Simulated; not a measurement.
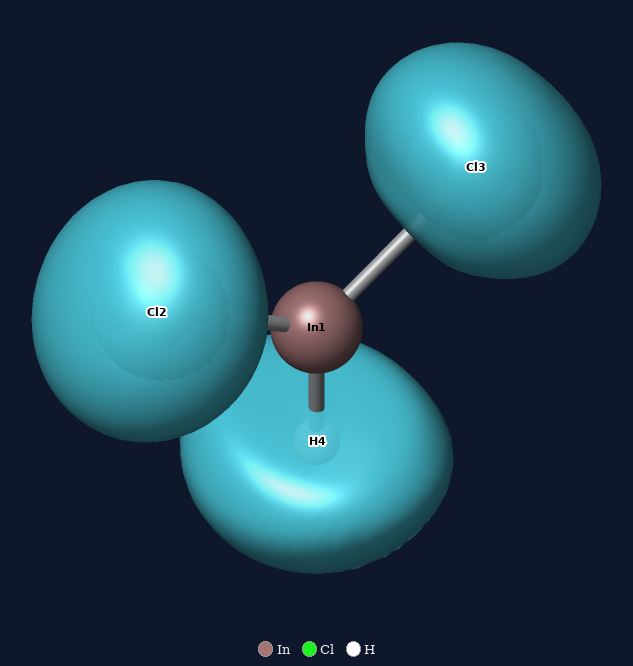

*Cl₂HIn. Isosurface of the electron localisation function at 0.75 (cyan), seen at an oblique angle. Only the valence region is drawn (cores and ρ < 0.01 e/Å³ removed).*

Geometry: r2SCAN-D4/def2-TZVP; core potentials replace the inner electrons of In.

Method: RKS PBE0-D4/def2-TZVP.

The calculation's input:

```
crystal:
  periodic: [false, false, false]
  atoms:
    - {symbol: In, position_ang: [-0.117976, -0.198044, 0.000167]}
    - {symbol: Cl, position_ang: [2.194563, -0.054346, 0.013507]}
    - {symbol: Cl, position_ang: [-1.092790, 1.903898, -0.015054]}
    - {symbol: H, position_ang: [-0.983797, -1.651507, 0.001381]}
basis:
  gaussian: {orbitals: def2-TZVP, initial_orbitals: start.molden}
hamiltonian: {xc: pbe0, dispersion: d4}
scf: {omitted_lower_state_checks: [starts]}
output: {orbitals: {seedname: orbitals}}
```

Run with:

```sh
dft run in.yaml --threads 4 --pin off --events-out ev --progress --plain --max-ram 3916MiB
```

> Describe the localisation domains.

The ELF exceeds this value in one region around a hydrogen nucleus and two regions wrapped around Cl (the valence shell of each).

Values along some short contacts:
In–Cl (2.32 Å): the ELF peaks at about 0.80 in the valence shell of Cl, 0.8 Å from its nucleus, and drops to about 0.15 between the two atoms. In–H (1.69 Å): the ELF climbs to about 1 towards the hydrogen.

Run time: the PBE0-D4/def2-TZVP single point behind this (4 atoms in its input) needed 0.95 s (wall time) on 4 threads of Arm Neoverse V2. The host was shared, and the program was a development build.
